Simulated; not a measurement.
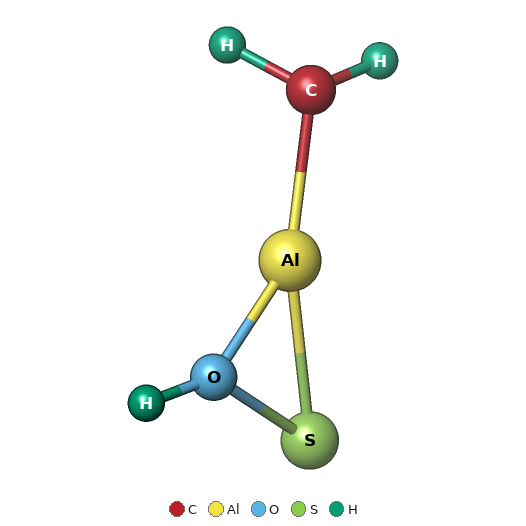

The structure as it stands in the input.

Input:

```yaml
crystal:
  periodic: [false, false, false]
  atoms:
    - {symbol: C, position_ang: [-0.547732, 0.922624, -0.393051]}
    - {symbol: Al, position_ang: [0.313087, -0.678642, 0.237898]}
    - {symbol: O, position_ang: [1.693524, -1.274039, 1.061214]}
    - {symbol: S, position_ang: [0.683610, -2.711966, 0.640373]}
    - {symbol: H, position_ang: [-1.466573, 0.693383, -0.935396]}
    - {symbol: H, position_ang: [-0.796155, 1.574484, 0.448249]}
    - {symbol: H, position_ang: [2.449391, -1.080209, 1.637404]}
basis:
  gaussian: {orbitals: def2-SVP}
hamiltonian: {xc: pbe, dispersion: d4}
relax: {f_tol: 0.03, max_steps: 250}
```

It was started with:

```sh
dft run in.yaml --threads 2 --pin off --events-out ev --progress --plain --max-ram 4352MiB
```

What the program printed (its end):

```
873 factors; their error is unknown
mean field -20546.58749602 eV, -755.0731635016 hartree, gradient 2.2e-5 eV, S^2 0.000000; 1 other end points of the search recorded, 0 dependent functions left out
the calculation of the forces begins
reference -20546.58753119 eV, -755.0731647941 hartree; 23, 23 occupied and 56, 56 virtual orbitals, 873 factors
Total energy: -20546.72669428 eV, -755.0782789433 hartree
Atom 0 at    -0.579869     0.232219    -0.342399 Å, force     0.005950    -0.003748     0.007545 eV/Å
Atom 1 at     0.758260    -0.584512     0.757401 Å, force    -0.010195     0.004866    -0.006345 eV/Å
Atom 2 at     1.860083    -0.546116     2.058163 Å, force    -0.006462     0.010791    -0.003692 eV/Å
Atom 3 at    -0.155665    -1.618520    -0.875541 Å, force     0.003461     0.001185     0.000750 eV/Å
Atom 4 at    -1.641058     0.316981    -0.042565 Å, force    -0.001825     0.000213     0.001897 eV/Å
Atom 5 at    -0.343043     0.937812    -1.160514 Å, force     0.001570    -0.001229    -0.003278 eV/Å
Atom 6 at     2.430443    -1.292228     2.302144 Å, force     0.007500    -0.012078     0.003123 eV/Å
Dipole moment:     0.295510     0.006460     0.344626 e Å
```

Run time: the run behind this (7 atoms in its input) took 38 s (wall time) on 2 threads of Arm Neoverse V2. The host was shared, so the time is rough. The program was a development build.
